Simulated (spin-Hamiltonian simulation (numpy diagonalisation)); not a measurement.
# EPR of Ti³⁺ as the crystal turns

Each point is a computed resonance of Ti³⁺ at 94 GHz for one direction of the field in the zy plane. Spin S = 1/2; g = 1.9121, 1.9258 and 1.9152 along x, y and z. Nuclei are left out.

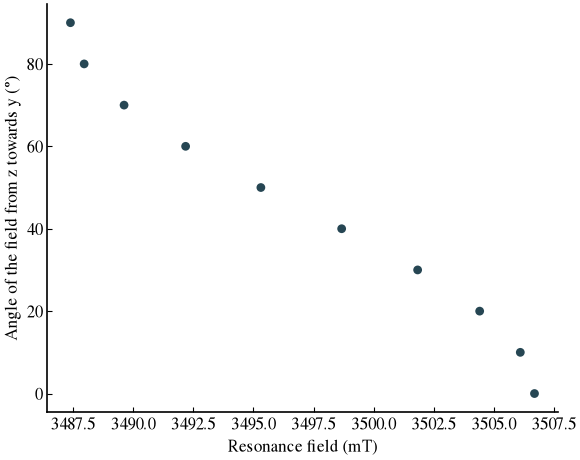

A spin 1/2 has one line at each angle. It sits at 3506.7 mT with the field along z and at 3487.4 mT along y, which gives g = 1.915 and 1.926 by hν = g μ_B B. In between g follows g² = gz² cos²θ + gy² sin²θ.
